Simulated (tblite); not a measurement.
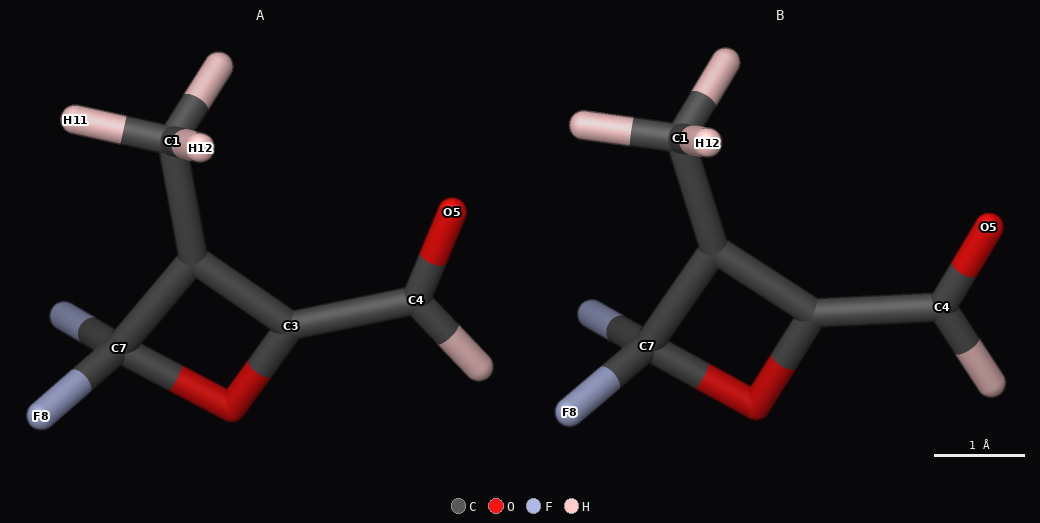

Two geometries of C5H4F2O2, drawn at one scale. One is the start of a relaxation, the other its converged end. A stick model, seen from a free direction.

The calculation used GFN2-xTB geometry optimisation, gas phase in tblite. 

Q: Which of the two is the end point?

A: Structure B is the relaxed one. The energy falls by 66.2 kJ/mol in 34 geometry steps. The atom that moves furthest after the best rigid fit is an O atom (0.26 Å). Largest moves by element: O 0.26 Å, H 0.23 Å, C 0.17 Å, F 0.10 Å. Some distances before and after: C–O 1.293 → 1.413 Å, C–C 1.539 → 1.468 Å, C–O 1.447 → 1.407 Å, C–O 1.241 → 1.203 Å. Among the angles between lasting bonds that change: C–C–O 138.4° → 124.6°, C–C–C 126.2° → 138.6°, C–C–O 83.7° → 89.7°. Cost: 0.15 s on 1 thread of Arm Neoverse V2, with other jobs on the host.
